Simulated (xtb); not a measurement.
# C$_{3}$H$_{10}$GaN: frequency calculation (part 1 of 2)

The run: frequency calculation of C$_{3}$H$_{10}$GaN. Method and program: GFN2-xTB (xtb 6.7.1).

The geometry was optimised with GFN2-xTB.

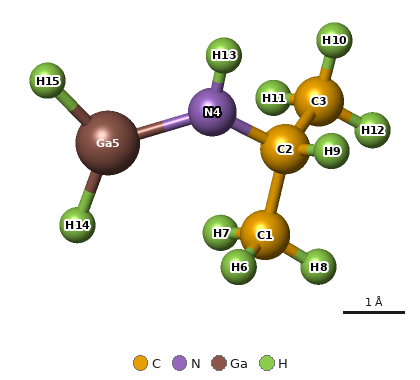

Fig. 1: The structure (ball-and-stick view, seen at a tilt; atoms are numbered from 1 in the order of the input). Sticks mark near contacts.

The input (geom.xyz)
```
15

C     -0.97248    -0.86749     0.58651
C      0.28142    -0.01381     0.72078
C      1.53002    -0.83566     0.39083
N      0.14979     1.12667    -0.17823
Ga    -1.00883     1.45563    -1.53206
H     -1.85326    -0.25114     0.78109
H     -1.03462    -1.24781    -0.43671
H     -0.95541    -1.70260     1.28214
H      0.36416     0.34294     1.76003
H      2.42673    -0.22982     0.50542
H      1.47506    -1.18153    -0.64116
H      1.60588    -1.69678     1.05024
H      0.94767     1.75132    -0.08336
H     -2.25252     0.59844    -1.87448
H     -0.70359     2.75162    -2.33102
```

File xtb.inp
```
$hess
   step=0.1
$end
```

Launched with:
```bash
xtb --hess -c 0 --gfn 2 --input xtb.inp -- geom.xyz > run.log 2> xtb.err
```

Output
```
* xtb version 6.7.1
   ID    Z sym.   atoms
    1    6 C      1-3
    2    7 N      4
    3   31 Ga     5
    4    1 H      6-15

           -------------------------------------------------
          |                Calculation Setup                |
           -------------------------------------------------

          program call               : xtb --hess -c 0 --gfn 2 --input xtb.inp -- geom.xyz
          coordinate file            : geom.xyz
          omp threads                :                     1

           -------------------------------------------------
          |                 G F N 2 - x T B                 |
           -------------------------------------------------

      * Hamiltonian:
        H0-scaling (s, p, d)           1.850000    2.230000    2.230000
        zeta-weighting                 0.500000
      * Dispersion:
        s8                             2.700000
        a1                             0.520000
        a2                             5.000000
        s9                             5.000000
      * Repulsion:
        kExp                           1.500000    1.000000
        rExp                           1.000000
      * Coulomb:
        alpha                          2.000000
        third order                    shell-resolved
        anisotropic                    true
        a3                             3.000000
        a5                             4.000000
        cn-shift                       1.200000
        cn-exp                         4.000000
        max-rad                        5.000000

          ...................................................
          :                      SETUP                      :
          :.................................................:
          :  # basis functions                  36          :
          :  # atomic orbitals                  35          :
          :  # shells                           21          :
          :  # electrons                        30          :
          :  max. iterations                   250          :
          :  Hamiltonian                  GFN2-xTB          :
          :  restarted?                      false          :
          :  GBSA solvation                  false          :
          :  PC potential                    false          :
          :  electronic temp.          300.0000000     K    :
          :  accuracy                    1.0000000          :
          :  -> integral cutoff          0.2500000E+02      :
          :  -> integral neglect         0.1000000E-07      :
          :  -> SCF convergence          0.1000000E-05 Eh   :
          :  -> wf. convergence          0.1000000E-03 e    :
          :  Broyden damping             0.4000000          :
          :  net charge                          0          :
          :  unpaired electrons                  0          :
          ...................................................

 iter      E             dE          RMSdq      gap      omega  full diag
   1    -15.7422066 -0.157422E+02  0.965E+00    3.55       0.0  T
   2    -15.8162016 -0.739951E-01  0.580E+00    4.55       1.0  T
   3    -15.8181002 -0.189851E-02  0.236E+00    4.02       1.0  T
   4    -15.8201155 -0.201536E-02  0.439E-01    4.27       1.0  T
   5    -15.8203539 -0.238363E-03  0.155E-01    4.26       1.0  T
   6    -15.8203606 -0.667679E-05  0.834E-02    4.26       1.0  T
   7    -15.8203678 -0.719300E-05  0.148E-02    4.26       1.7  T
   8    -15.8203679 -0.128999E-06  0.670E-03    4.26       3.9  T
   9    -15.8203679 -0.367270E-07  0.175E-03    4.26      14.8  T
  10    -15.8203679 -0.159894E-08  0.453E-04    4.26      57.0  T
  11    -15.8203679 -0.922267E-10  0.909E-05    4.26     284.0  T

   *** convergence criteria satisfied after 11 iterations ***

         #    Occupation            Energy/Eh            Energy/eV
      -------------------------------------------------------------
         1        2.0000           -0.6380730             -17.3628
       ...           ...                  ...                  ...
         9        2.0000           -0.4687981             -12.7566
        10        2.0000           -0.4592663             -12.4973
        11        2.0000           -0.4522456             -12.3062
        12        2.0000           -0.4484230             -12.2022
        13        2.0000           -0.4204485             -11.4410
        14        2.0000           -0.4151940             -11.2980
        15        2.0000           -0.3645035              -9.9186 (HOMO)
        16                         -0.2078283              -5.6553 (LUMO)
        17                         -0.1665400              -4.5318
        18                         -0.0857142              -2.3324
        19                         -0.0533277              -1.4511
        20                          0.0017291               0.0471
       ...                                ...                  ...
        35                          1.3647431              37.1366
      -------------------------------------------------------------
                  HL-Gap            0.1566752 Eh            4.2633 eV
             Fermi-level           -0.2861659 Eh           -7.7870 eV

 SCC (total)                   0 d,  0 h,  0 min,  0.018 sec
 SCC setup                      ...        0 min,  0.000 sec (  0.859%)
 Dispersion                     ...        0 min,  0.000 sec (  0.682%)
 classical contributions        ...        0 min,  0.000 sec (  0.188%)
 integral evaluation            ...        0 min,  0.003 sec ( 14.887%)
 iterations                     ...        0 min,  0.009 sec ( 48.966%)
 molecular gradient             ...        0 min,  0.006 sec ( 32.911%)
 printout                       ...        0 min,  0.000 sec (  1.361%)

         :::::::::::::::::::::::::::::::::::::::::::::::::::::
         ::                     SUMMARY                     ::
         :::::::::::::::::::::::::::::::::::::::::::::::::::::
         :: total energy             -15.631209346689 Eh    ::
         :: gradient norm              0.000052403358 Eh/a0 ::
         :: HOMO-LUMO gap              4.263349238136 eV    ::
         ::.................................................::
         :: SCC energy               -15.820350768045 Eh    ::
         :: -> isotropic ES            0.024962273703 Eh    ::
         :: -> anisotropic ES          0.004430812455 Eh    ::
         :: -> anisotropic XC          0.008732946673 Eh    ::
         :: -> dispersion             -0.008892182289 Eh    ::
         :: repulsion energy           0.189141421356 Eh    ::
         :: add. restraining           0.000000000000 Eh    ::
         :: total charge               0.000000000000 e     ::
         :::::::::::::::::::::::::::::::::::::::::::::::::::::

           -------------------------------------------------
          |                Numerical Hessian                |
           -------------------------------------------------
step length          :   0.10000
SCC accuracy         :   0.30000
Hessian scale factor :   1.00000
frozen atoms in %    :   0.00000    0
RMS gradient         :   0.00005
estimated CPU  time      0.02 min

writing file <hessian>.

 projected vibrational frequencies (cm⁻¹)
eigval :       -0.00    -0.00     0.00     0.00     0.00     0.00
eigval :       59.62   119.45   150.23   193.41   252.98   332.05
eigval :      367.11   368.22   431.54   445.63   523.47   591.11
eigval :      720.35   881.12   935.43   966.33   997.27  1080.03
eigval :     1138.75  1178.74  1235.61  1307.61  1329.76  1381.28
eigval :     1399.04  1453.74  1464.66  1480.47  1497.72  1700.97
eigval :     1717.63  2855.91  2972.00  2977.57  3026.69  3036.26
eigval :     3041.02  3045.87  3318.23
           -------------------------------------------------
          |                Property Printout                |
           -------------------------------------------------

    * Orbital Energies and Occupations

         #    Occupation            Energy/Eh            Energy/eV
      -------------------------------------------------------------
         1        2.0000           -0.6380732             -17.3629
       ...           ...                  ...                  ...
         3        2.0000           -0.5954551             -16.2032
         4        2.0000           -0.5684774             -15.4691
         5        2.0000           -0.5400076             -14.6944
         6        2.0000           -0.5294392             -14.4068
         7        2.0000           -0.5073472             -13.8056
         8        2.0000           -0.4909167             -13.3585
         9        2.0000           -0.4687984             -12.7567
        10        2.0000           -0.4592666             -12.4973
        11        2.0000           -0.4522458             -12.3062
        12        2.0000           -0.4484233             -12.2022
        13        2.0000           -0.4204485             -11.4410
        14        2.0000           -0.4151939             -11.2980
        15        2.0000           -0.3645037              -9.9186 (HOMO)
        16                         -0.2078284              -5.6553 (LUMO)
        17                         -0.1665405              -4.5318
        18                         -0.0857144              -2.3324
        19                         -0.0533277              -1.4511
        20                          0.0017289               0.0470
        21                          0.0290391               0.7902
        22                          0.0940106               2.5582
        23                          0.1058455               2.8802
        24                          0.1176713               3.2020
        25                          0.1620070               4.4084
        26                          0.1866166               5.0781
       ...                                ...                  ...
        35                          1.3647431              37.1365
      -------------------------------------------------------------
                  HL-Gap            0.1566753 Eh            4.2634 eV
             Fermi-level           -0.2861660 Eh           -7.7870 eV

     #   Z          covCN         q      C6AA      α(0)
     1   6 C        3.759    -0.110    22.647     6.784
     2   6 C        3.796     0.066    19.480     6.285
     3   6 C        3.754    -0.114    22.733     6.799
     4   7 N        2.582    -0.297    27.659     7.811
     5  31 Ga       2.639     0.073   216.897    33.027
     6   1 H        0.924     0.062     2.175     2.306
     7   1 H        0.924     0.067     2.113     2.273
     8   1 H        0.925     0.049     2.329     2.387
     9   1 H        0.923     0.026     2.645     2.543
    10   1 H        0.925     0.038     2.472     2.459
    11   1 H        0.925     0.044     2.393     2.419
    12   1 H        0.925     0.041     2.429     2.437
    13   1 H        0.861     0.167     1.294     1.782
    14   1 H        0.906    -0.054     4.192     3.203
    15   1 H        0.905    -0.061     4.371     3.271

 Mol. C6AA /au·bohr⁶  :       2429.850023
 Mol. C8AA /au·bohr⁸  :      93950.729032
 Mol. α(0) /au        :         85.785864

Wiberg/Mayer (AO) data.
largest (>0.10) Wiberg bond orders for each atom

 ---------------------------------------------------------------------------
     #   Z sym  total        # sym  WBO       # sym  WBO       # sym  WBO
```

Cost: the xtb run behind this (15 atoms in its input) took 1.5 s of wall time on one thread of Intel Xeon at 2.5 GHz (Skylake/Cascade Lake). The host was shared, so the time is rough.
